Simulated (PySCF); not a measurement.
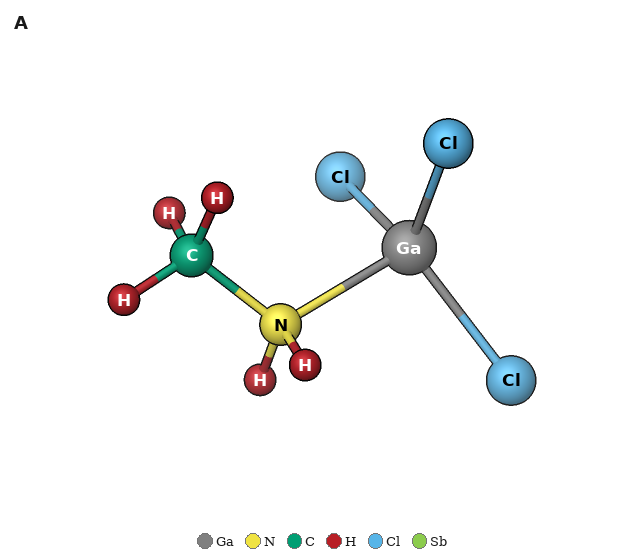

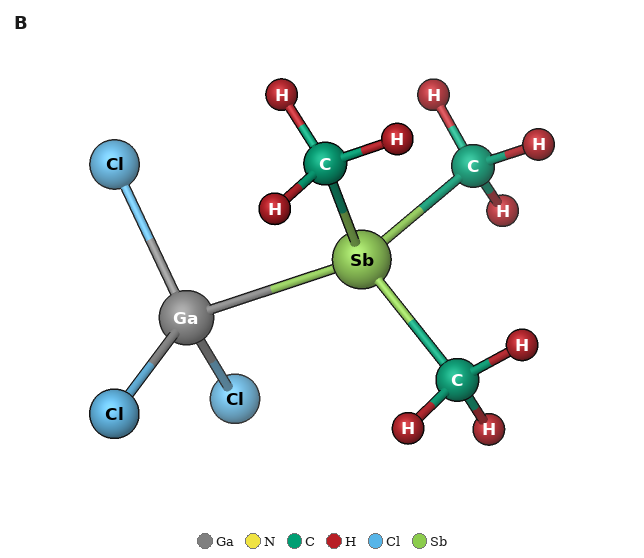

Two related species, optimised with PBE0-D3(BJ)/def2-SVP; properties computed with PySCF 2.14.0. Both: charge 0, singlet.

What are A and B?

Answer. A is Ga(NH2Me)Cl3, B is Ga(SbMe3)Cl3.

Compare them. With CAM-B3LYP/def2-SVPD: dipole moment (D), HOMO–LUMO gap (eV), HOMO energy (Kohn–Sham orbital) (eV), lowest vertical singlet excitation (eV), mean static polarisability (bohr³). With PBE0-D3(BJ)/def2-SVP: mean Ga–Cl length (Å).

```csv
quantity,A,B
dipole moment (D),6.34,8.08
HOMO–LUMO gap (eV),9.89,9.10
HOMO energy (Kohn–Sham orbital) (eV),−10.03,−9.04
lowest vertical singlet excitation (eV),6.79,6.28
mean static polarisability (bohr³),89.6,149.9
mean Ga–Cl length (Å),2.162,2.170
```

Each is one conformer, and no frequency run is at hand to confirm it as a minimum.

Timing: 4 timed runs behind this (inputs of 11 to 17 atoms) took 2.6 to 16 min of wall time each, on one thread of Intel Xeon at 2.5 GHz. The hosts were shared with other jobs, which can slow a run.
